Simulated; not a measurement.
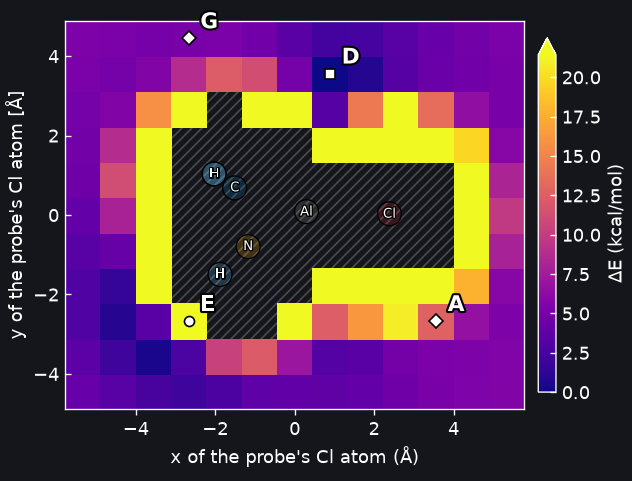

CH₃AlClN (SMILES [Cl][Al]1[CH2][NH]1) with the probe Cl-. The probe is moved over the molecule's main plane. Coordinates scanned: (1) x of the probe's Cl atom; (2) y of the probe's Cl atom. Nothing is relaxed (molecule and probe rigid). Grid: 13 × 11 points. At 35 points there is no value (left out of the scan, as a rule where atoms come close). Points are written as (first, second). All energies are given in kcal/mol relative to the lowest grid point. Energies and slopes of some neighbouring points disagree (a jump in structure or state, or too coarse a mesh). Method: RHF/def2-SVPD.

The picture shows one coloured cell a grid point, labelled circles for the molecule's atoms, projected on the plane, one colour for all values above the top of the scale, hatched blanks where no value was computed, lettered points.

Question: Rank the lettered points by energy, lowest first.

Answer: D (0 kcal/mol), G (5 kcal/mol), A (13 kcal/mol), E (54 kcal/mol).

The run behind this (8 atoms in its input) took 8.1 min on one thread of Arm Neoverse V2. Command: `dft run input.yaml --threads 1 --pin off --max-ram 2560MiB --backend cpu --events-out ev --progress --plain --runs-dir out`. The host was shared, so the time is rough. The program was a development build.
